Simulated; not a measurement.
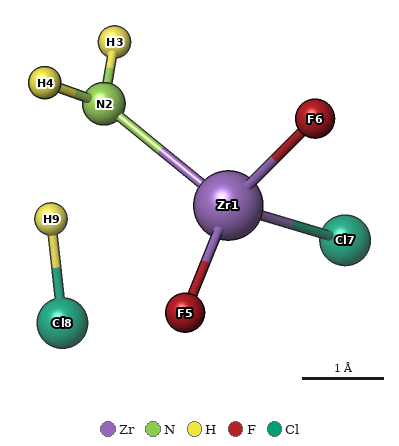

Figure 1. The starting structure (ball-and-stick view, seen at a tilt; atoms are numbered from 1 in the order of the input). Sticks mark near contacts. Bond lengths as drawn: Cl–H 1.33 Å, Cl–Zr 2.36 Å, F–Zr 1.89 Å, H–N 1.01 Å and N–Zr 2.07 Å.

## ZrNH3Cl2F2: molecular dynamics (part 1 of 3)

System: ZrNH3Cl2F2.
Method: RKS BHLYP-D4/def2-SVP.

It belongs to a series of runs on one base structure; here: dynamics from the highest image of the converged band. Figures and captions count atoms from 1; the log counts them from 0 in places.

Input file:
```yaml
crystal:
  periodic: [false, false, false]
  atoms:
    - { symbol: Zr, position_ang: [0.023333, -0.112475, 0.153659] }
    - { symbol: "N", position_ang: [-0.027527, -0.092826, 2.223955] }
    - { symbol: H, position_ang: [-0.893836, -0.194342, 2.740184] }
    - { symbol: H, position_ang: [0.599313, 0.476826, 2.780429] }
    - { symbol: F, position_ang: [1.774199, 0.109165, -0.533731] }
    - { symbol: F, position_ang: [-0.745254, 1.550056, -0.311435] }
    - { symbol: Cl, position_ang: [-1.532903, -1.635634, -0.762289] }
    - { symbol: Cl, position_ang: [1.351403, -2.601417, 1.291385] }
    - { symbol: H, position_ang: [0.800773, -1.698152, 2.099844] }
basis:
  gaussian: { orbitals: def2-SVP }
hamiltonian:
  xc: { name: BHLYP }
  dispersion: d4
md:
  timestep: 0.5
  n_steps: 200
  ensemble: nve
  temperature: 300.0
  initial_velocities: maxwell_boltzmann
  seed: 11263
```

Hardware: 4 threads of Arm Neoverse V2, 24 GiB of memory available, shared host.

Run as:
```bash
dft run input.yaml --threads 4 --pin off --max-ram 5120MiB --backend cpu --events-out ev --progress --plain --runs-dir out
```

Log:
```
Engine: dft, aarch64-unknown-linux-gnu
Functional definition: BHLYP
  parameter a = 0.5
  exchange = (1 - a)*b88_x + a*exact_x
  correlation = lyp_c
1293 factors; integrals over basis functions are off by at most 5.1e-4 eV
mean field evaluation 1: about -33279.5096 eV, gradient 6.6e1 eV
mean field evaluation 2: about -33268.6130 eV, gradient 1.0e2 eV
mean field evaluation 4: about -33287.6917 eV, gradient 3.4e0 eV
mean field evaluation 8: about -33287.8125 eV, gradient 1.1e-1 eV
mean field evaluation 16: about -33287.8125 eV, gradient 8.7e-5 eV
mean field -33287.81250732 eV, -1223.3045463542 hartree, gradient 8.7e-5 eV, S^2 0.000000; 0 other end points of the search recorded, 0 dependent functions left out
the calculation of the forces begins
reference -33287.81274083 eV, -1223.3045549358 hartree; 37, 37 occupied and 87, 87 virtual orbitals, 1293 factors
md step     0: t =     0.00 fs  T =   300.0 K  F+E_penalty+E_count = -33288.17567941 eV  E_kin = 0.271446 eV  conserved = -33287.90423341 eV  (28 SCF iters)
these checks for a lower state are left out or cut short: starts, cluster_reference, orbital_swaps, neighbouring_geometries, increment
1293 factors; integrals over basis functions are off by at most 5.0e-4 eV
mean field -33287.80571654 eV, -1223.3042967978 hartree, gradient 2.6e-5 eV, S^2 0.000000; 0 other end points of the search recorded, 0 dependent functions left out
the calculation of the forces begins
reference -33287.80595004 eV, -1223.3043053788 hartree; 37, 37 occupied and 87, 87 virtual orbitals, 1293 factors
md step     1: t =     0.50 fs  T =   292.8 K  F+E_penalty+E_count = -33288.16899217 eV  E_kin = 0.264892 eV  conserved = -33287.90410023 eV  (34 SCF iters, 3 dispersion substeps)
[... from here on the SCF iterations and repeated set-up lines of each step are left out, up to the last step ...]
md step     2: t =     1.00 fs  T =   274.4 K  F+E_penalty+E_count = -33288.15188375 eV  E_kin = 0.248250 eV  conserved = -33287.90363419 eV  (35 SCF iters, 3 dispersion substeps)
md step     3: t =     1.50 fs  T =   252.6 K  F+E_penalty+E_count = -33288.13164356 eV  E_kin = 0.228587 eV  conserved = -33287.90305632 eV  (27 SCF iters, 3 dispersion substeps)
md step     4: t =     2.00 fs  T =   236.9 K  F+E_penalty+E_count = -33288.11708560 eV  E_kin = 0.214363 eV  conserved = -33287.90272257 eV  (27 SCF iters, 3 dispersion substeps)
md step     5: t =     2.50 fs  T =   232.5 K  F+E_penalty+E_count = -33288.11325659 eV  E_kin = 0.210405 eV  conserved = -33287.90285181 eV  (27 SCF iters, 3 dispersion substeps)
md step     6: t =     3.00 fs  T =   237.5 K  F+E_penalty+E_count = -33288.11823853 eV  E_kin = 0.214909 eV  conserved = -33287.90332964 eV  (27 SCF iters, 3 dispersion substeps)
md step     7: t =     3.50 fs  T =   244.2 K  F+E_penalty+E_count = -33288.12479710 eV  E_kin = 0.220978 eV  conserved = -33287.90381881 eV  (34 SCF iters, 3 dispersion substeps)
md step     8: t =     4.00 fs  T =   244.6 K  F+E_penalty+E_count = -33288.12534311 eV  E_kin = 0.221302 eV  conserved = -33287.90404134 eV  (34 SCF iters, 3 dispersion substeps)
md step     9: t =     4.50 fs  T =   234.6 K  F+E_penalty+E_count = -33288.11618312 eV  E_kin = 0.212246 eV  conserved = -33287.90393664 eV  (35 SCF iters, 3 dispersion substeps)
md step    10: t =     5.00 fs  T =   215.5 K  F+E_penalty+E_count = -33288.09863300 eV  E_kin = 0.195016 eV  conserved = -33287.90361663 eV  (35 SCF iters, 3 dispersion substeps)
md step    11: t =     5.50 fs  T =   192.5 K  F+E_penalty+E_count = -33288.07746155 eV  E_kin = 0.174216 eV  conserved = -33287.90324550 eV  (28 SCF iters, 3 dispersion substeps)
md step    12: t =     6.00 fs  T =   171.8 K  F+E_penalty+E_count = -33288.05838758 eV  E_kin = 0.155431 eV  conserved = -33287.90295682 eV  (28 SCF iters, 3 dispersion substeps)
md step    13: t =     6.50 fs  T =   158.2 K  F+E_penalty+E_count = -33288.04593834 eV  E_kin = 0.143110 eV  conserved = -33287.90282801 eV  (28 SCF iters, 3 dispersion substeps)
md step    14: t =     7.00 fs  T =   153.9 K  F+E_penalty+E_count = -33288.04215153 eV  E_kin = 0.139266 eV  conserved = -33287.90288589 eV  (28 SCF iters, 3 dispersion substeps)
md step    15: t =     7.50 fs  T =   158.0 K  F+E_penalty+E_count = -33288.04611125 eV  E_kin = 0.142997 eV  conserved = -33287.90311459 eV  (27 SCF iters, 3 dispersion substeps)
md step    16: t =     8.00 fs  T =   166.6 K  F+E_penalty+E_count = -33288.05421414 eV  E_kin = 0.150758 eV  conserved = -33287.90345638 eV  (28 SCF iters, 3 dispersion substeps)
md step    17: t =     8.50 fs  T =   173.9 K  F+E_penalty+E_count = -33288.06114886 eV  E_kin = 0.157343 eV  conserved = -33287.90380603 eV  (28 SCF iters, 3 dispersion substeps)
md step    18: t =     9.00 fs  T =   174.2 K  F+E_penalty+E_count = -33288.06162765 eV  E_kin = 0.157611 eV  conserved = -33287.90401693 eV  (29 SCF iters, 3 dispersion substeps)
md step    19: t =     9.50 fs  T =   164.4 K  F+E_penalty+E_count = -33288.05269128 eV  E_kin = 0.148743 eV  conserved = -33287.90394803 eV  (27 SCF iters, 3 dispersion substeps)
md step    20: t =    10.00 fs  T =   146.1 K  F+E_penalty+E_count = -33288.03579039 eV  E_kin = 0.132227 eV  conserved = -33287.90356332 eV  (27 SCF iters, 3 dispersion substeps)
md step    21: t =    10.50 fs  T =   126.1 K  F+E_penalty+E_count = -33288.01714212 eV  E_kin = 0.114116 eV  conserved = -33287.90302578 eV  (28 SCF iters, 3 dispersion substeps)
md step    22: t =    11.00 fs  T =   113.2 K  F+E_penalty+E_count = -33288.00509708 eV  E_kin = 0.102441 eV  conserved = -33287.90265635 eV  (28 SCF iters, 3 dispersion substeps)
md step    23: t =    11.50 fs  T =   113.4 K  F+E_penalty+E_count = -33288.00529717 eV  E_kin = 0.102589 eV  conserved = -33287.90270777 eV  (28 SCF iters, 3 dispersion substeps)
md step    24: t =    12.00 fs  T =   125.8 K  F+E_penalty+E_count = -33288.01695750 eV  E_kin = 0.113815 eV  conserved = -33287.90314240 eV  (27 SCF iters, 3 dispersion substeps)
md step    25: t =    12.50 fs  T =   143.4 K  F+E_penalty+E_count = -33288.03341422 eV  E_kin = 0.129748 eV  conserved = -33287.90366639 eV  (27 SCF iters, 3 dispersion substeps)
md step    26: t =    13.00 fs  T =   157.5 K  F+E_penalty+E_count = -33288.04646049 eV  E_kin = 0.142481 eV  conserved = -33287.90397980 eV  (27 SCF iters, 3 dispersion substeps)
md step    27: t =    13.50 fs  T =   162.4 K  F+E_penalty+E_count = -33288.05091239 eV  E_kin = 0.146942 eV  conserved = -33287.90396990 eV  (27 SCF iters, 3 dispersion substeps)
md step    28: t =    14.00 fs  T =   157.8 K  F+E_penalty+E_count = -33288.04650612 eV  E_kin = 0.142796 eV  conserved = -33287.90371036 eV  (26 SCF iters, 3 dispersion substeps)
md step    29: t =    14.50 fs  T =   147.7 K  F+E_penalty+E_count = -33288.03695438 eV  E_kin = 0.133601 eV  conserved = -33287.90335331 eV  (27 SCF iters, 3 dispersion substeps)
md step    30: t =    15.00 fs  T =   137.7 K  F+E_penalty+E_count = -33288.02766818 eV  E_kin = 0.124631 eV  conserved = -33287.90303674 eV  (27 SCF iters, 3 dispersion substeps)
md step    31: t =    15.50 fs  T =   133.4 K  F+E_penalty+E_count = -33288.02356870 eV  E_kin = 0.120721 eV  conserved = -33287.90284794 eV  (27 SCF iters, 3 dispersion substeps)
md step    32: t =    16.00 fs  T =   137.9 K  F+E_penalty+E_count = -33288.02762885 eV  E_kin = 0.124803 eV  conserved = -33287.90282619 eV  (27 SCF iters, 3 dispersion substeps)
md step    33: t =    16.50 fs  T =   151.6 K  F+E_penalty+E_count = -33288.04018835 eV  E_kin = 0.137215 eV  conserved = -33287.90297356 eV  (27 SCF iters, 3 dispersion substeps)
md step    34: t =    17.00 fs  T =   172.0 K  F+E_penalty+E_count = -33288.05890879 eV  E_kin = 0.155650 eV  conserved = -33287.90325891 eV  (27 SCF iters, 3 dispersion substeps)
md step    35: t =    17.50 fs  T =   194.2 K  F+E_penalty+E_count = -33288.07931330 eV  E_kin = 0.175702 eV  conserved = -33287.90361096 eV  (27 SCF iters, 3 dispersion substeps)
md step    36: t =    18.00 fs  T =   212.3 K  F+E_penalty+E_count = -33288.09598736 eV  E_kin = 0.192075 eV  conserved = -33287.90391209 eV  (28 SCF iters, 3 dispersion substeps)
md step    37: t =    18.50 fs  T =   221.5 K  F+E_penalty+E_count = -33288.10447111 eV  E_kin = 0.200453 eV  conserved = -33287.90401814 eV  (34 SCF iters, 3 dispersion substeps)
md step    38: t =    19.00 fs  T =   220.6 K  F+E_penalty+E_count = -33288.10345504 eV  E_kin = 0.199625 eV  conserved = -33287.90382976 eV  (34 SCF iters, 3 dispersion substeps)
md step    39: t =    19.50 fs  T =   213.0 K  F+E_penalty+E_count = -33288.09615316 eV  E_kin = 0.192755 eV  conserved = -33287.90339821 eV  (31 SCF iters, 3 dispersion substeps)
md step    40: t =    20.00 fs  T =   206.0 K  F+E_penalty+E_count = -33288.08933897 eV  E_kin = 0.186372 eV  conserved = -33287.90296662 eV  (28 SCF iters, 3 dispersion substeps)
md step    41: t =    20.50 fs  T =   206.4 K  F+E_penalty+E_count = -33288.08960660 eV  E_kin = 0.186772 eV  conserved = -33287.90283471 eV  (27 SCF iters, 3 dispersion substeps)
md step    42: t =    21.00 fs  T =   216.4 K  F+E_penalty+E_count = -33288.09894493 eV  E_kin = 0.195834 eV  conserved = -33287.90311062 eV  (26 SCF iters, 3 dispersion substeps)
md step    43: t =    21.50 fs  T =   231.6 K  F+E_penalty+E_count = -33288.11317544 eV  E_kin = 0.209569 eV  conserved = -33287.90360615 eV  (28 SCF iters, 3 dispersion substeps)
md step    44: t =    22.00 fs  T =   243.9 K  F+E_penalty+E_count = -33288.12471491 eV  E_kin = 0.220713 eV  conserved = -33287.90400233 eV  (34 SCF iters, 3 dispersion substeps)
md step    45: t =    22.50 fs  T =   246.7 K  F+E_penalty+E_count = -33288.12732340 eV  E_kin = 0.223227 eV  conserved = -33287.90409609 eV  (34 SCF iters, 3 dispersion substeps)
md step    46: t =    23.00 fs  T =   238.0 K  F+E_penalty+E_count = -33288.11927164 eV  E_kin = 0.215379 eV  conserved = -33287.90389217 eV  (35 SCF iters, 3 dispersion substeps)
md step    47: t =    23.50 fs  T =   220.9 K  F+E_penalty+E_count = -33288.10344607 eV  E_kin = 0.199917 eV  conserved = -33287.90352905 eV  (35 SCF iters, 3 dispersion substeps)
md step    48: t =    24.00 fs  T =   201.3 K  F+E_penalty+E_count = -33288.08533733 eV  E_kin = 0.182171 eV  conserved = -33287.90316613 eV  (27 SCF iters, 3 dispersion substeps)
md step    49: t =    24.50 fs  T =   185.3 K  F+E_penalty+E_count = -33288.07057342 eV  E_kin = 0.167656 eV  conserved = -33287.90291782 eV  (27 SCF iters, 3 dispersion substeps)
md step    50: t =    25.00 fs  T =   177.1 K  F+E_penalty+E_count = -33288.06306236 eV  E_kin = 0.160222 eV  conserved = -33287.90284071 eV  (27 SCF iters, 3 dispersion substeps)
md step    51: t =    25.50 fs  T =   178.0 K  F+E_penalty+E_count = -33288.06402631 eV  E_kin = 0.161081 eV  conserved = -33287.90294508 eV  (27 SCF iters, 3 dispersion substeps)
md step    52: t =    26.00 fs  T =   186.3 K  F+E_penalty+E_count = -33288.07180771 eV  E_kin = 0.168603 eV  conserved = -33287.90320514 eV  (26 SCF iters, 3 dispersion substeps)
md step    53: t =    26.50 fs  T =   197.6 K  F+E_penalty+E_count = -33288.08230958 eV  E_kin = 0.178753 eV  conserved = -33287.90355690 eV  (28 SCF iters, 3 dispersion substeps)
md step    54: t =    27.00 fs  T =   205.8 K  F+E_penalty+E_count = -33288.09008308 eV  E_kin = 0.186193 eV  conserved = -33287.90389038 eV  (34 SCF iters, 3 dispersion substeps)
md step    55: t =    27.50 fs  T =   205.6 K  F+E_penalty+E_count = -33288.09012497 eV  E_kin = 0.186066 eV  conserved = -33287.90405857 eV  (35 SCF iters, 3 dispersion substeps)
md step    56: t =    28.00 fs  T =   194.8 K  F+E_penalty+E_count = -33288.08015262 eV  E_kin = 0.176216 eV  conserved = -33287.90393618 eV  (35 SCF iters, 3 dispersion substeps)
md step    57: t =    28.50 fs  T =   175.6 K  F+E_penalty+E_count = -33288.06240822 eV  E_kin = 0.158883 eV  conserved = -33287.90352496 eV  (35 SCF iters, 3 dispersion substeps)
md step    58: t =    29.00 fs  T =   155.2 K  F+E_penalty+E_count = -33288.04343730 eV  E_kin = 0.140410 eV  conserved = -33287.90302735 eV  (28 SCF iters, 3 dispersion substeps)
md step    59: t =    29.50 fs  T =   141.6 K  F+E_penalty+E_count = -33288.03090982 eV  E_kin = 0.128151 eV  conserved = -33287.90275877 eV  (28 SCF iters, 3 dispersion substeps)
md step    60: t =    30.00 fs  T =   139.3 K  F+E_penalty+E_count = -33288.02891936 eV  E_kin = 0.126017 eV  conserved = -33287.90290253 eV  (30 SCF iters, 3 dispersion substeps)
md step    61: t =    30.50 fs  T =   145.8 K  F+E_penalty+E_count = -33288.03530655 eV  E_kin = 0.131963 eV  conserved = -33287.90334306 eV  (27 SCF iters, 3 dispersion substeps)
md step    62: t =    31.00 fs  T =   154.3 K  F+E_penalty+E_count = -33288.04334410 eV  E_kin = 0.139569 eV  conserved = -33287.90377552 eV  (26 SCF iters, 3 dispersion substeps)
md step    63: t =    31.50 fs  T =   157.2 K  F+E_penalty+E_count = -33288.04624339 eV  E_kin = 0.142282 eV  conserved = -33287.90396133 eV  (35 SCF iters, 3 dispersion substeps)
md step    64: t =    32.00 fs  T =   151.4 K  F+E_penalty+E_count = -33288.04082392 eV  E_kin = 0.136961 eV  conserved = -33287.90386292 eV  (34 SCF iters, 3 dispersion substeps)
md step    65: t =    32.50 fs  T =   137.8 K  F+E_penalty+E_count = -33288.02827007 eV  E_kin = 0.124679 eV  conserved = -33287.90359101 eV  (26 SCF iters, 3 dispersion substeps)
md step    66: t =    33.00 fs  T =   120.8 K  F+E_penalty+E_count = -33288.01258006 eV  E_kin = 0.109291 eV  conserved = -33287.90328924 eV  (27 SCF iters, 3 dispersion substeps)
md step    67: t =    33.50 fs  T =   105.3 K  F+E_penalty+E_count = -33287.99838104 eV  E_kin = 0.095321 eV  conserved = -33287.90305967 eV  (28 SCF iters, 3 dispersion substeps)
md step    68: t =    34.00 fs  T =    95.4 K  F+E_penalty+E_count = -33287.98926798 eV  E_kin = 0.086315 eV  conserved = -33287.90295261 eV  (28 SCF iters, 3 dispersion substeps)
md step    69: t =    34.50 fs  T =    92.8 K  F+E_penalty+E_count = -33287.98692776 eV  E_kin = 0.083945 eV  conserved = -33287.90298311 eV  (28 SCF iters, 3 dispersion substeps)
md step    70: t =    35.00 fs  T =    96.9 K  F+E_penalty+E_count = -33287.99085803 eV  E_kin = 0.087714 eV  conserved = -33287.90314386 eV  (27 SCF iters, 3 dispersion substeps)
md step    71: t =    35.50 fs  T =   105.1 K  F+E_penalty+E_count = -33287.99850555 eV  E_kin = 0.095105 eV  conserved = -33287.90340104 eV  (27 SCF iters, 3 dispersion substeps)
md step    72: t =    36.00 fs  T =   112.9 K  F+E_penalty+E_count = -33288.00587494 eV  E_kin = 0.102196 eV  conserved = -33287.90367925 eV  (28 SCF iters, 3 dispersion substeps)
md step    73: t =    36.50 fs  T =   116.0 K  F+E_penalty+E_count = -33288.00879241 eV  E_kin = 0.104935 eV  conserved = -33287.90385754 eV  (27 SCF iters, 3 dispersion substeps)
md step    74: t =    37.00 fs  T =   111.6 K  F+E_penalty+E_count = -33288.00480754 eV  E_kin = 0.101000 eV  conserved = -33287.90380770 eV  (28 SCF iters, 3 dispersion substeps)
md step    75: t =    37.50 fs  T =   101.2 K  F+E_penalty+E_count = -33287.99507585 eV  E_kin = 0.091588 eV  conserved = -33287.90348769 eV  (28 SCF iters, 3 dispersion substeps)
md step    76: t =    38.00 fs  T =    90.4 K  F+E_penalty+E_count = -33287.98481209 eV  E_kin = 0.081776 eV  conserved = -33287.90303591 eV  (28 SCF iters, 3 dispersion substeps)
md step    77: t =    38.50 fs  T =    86.5 K  F+E_penalty+E_count = -33287.98103679 eV  E_kin = 0.078295 eV  conserved = -33287.90274131 eV  (28 SCF iters, 3 dispersion substeps)
md step    78: t =    39.00 fs  T =    94.4 K  F+E_penalty+E_count = -33287.98822479 eV  E_kin = 0.085390 eV  conserved = -33287.90283448 eV  (28 SCF iters, 3 dispersion substeps)
md step    79: t =    39.50 fs  T =   112.4 K  F+E_penalty+E_count = -33288.00493580 eV  E_kin = 0.101661 eV  conserved = -33287.90327432 eV  (28 SCF iters, 3 dispersion substeps)
md step    80: t =    40.00 fs  T =   133.4 K  F+E_penalty+E_count = -33288.02443645 eV  E_kin = 0.120660 eV  conserved = -33287.90377639 eV  (28 SCF iters, 3 dispersion substeps)
md step    81: t =    40.50 fs  T =   149.0 K  F+E_penalty+E_count = -33288.03890248 eV  E_kin = 0.134848 eV  conserved = -33287.90405462 eV  (35 SCF iters, 3 dispersion substeps)
md step    82: t =    41.00 fs  T =   154.4 K  F+E_penalty+E_count = -33288.04375852 eV  E_kin = 0.139747 eV  conserved = -33287.90401182 eV  (30 SCF iters, 3 dispersion substeps)
md step    83: t =    41.50 fs  T =   149.8 K  F+E_penalty+E_count = -33288.03931625 eV  E_kin = 0.135581 eV  conserved = -33287.90373561 eV  (34 SCF iters, 3 dispersion substeps)
md step    84: t =    42.00 fs  T =   139.5 K  F+E_penalty+E_count = -33288.02960363 eV  E_kin = 0.126220 eV  conserved = -33287.90338406 eV  (27 SCF iters, 3 dispersion substeps)
md step    85: t =    42.50 fs  T =   129.2 K  F+E_penalty+E_count = -33288.01998719 eV  E_kin = 0.116897 eV  conserved = -33287.90309038 eV  (28 SCF iters, 3 dispersion substeps)
md step    86: t =    43.00 fs  T =   123.9 K  F+E_penalty+E_count = -33288.01505237 eV  E_kin = 0.112121 eV  conserved = -33287.90293131 eV  (27 SCF iters, 3 dispersion substeps)
```

Timing: the BHLYP-D4/def2-SVP dynamics run behind this (9 atoms in its input) took 7.4 min on 4 threads of Arm Neoverse V2. The machine was shared, so the time is rough. The program was a development build.
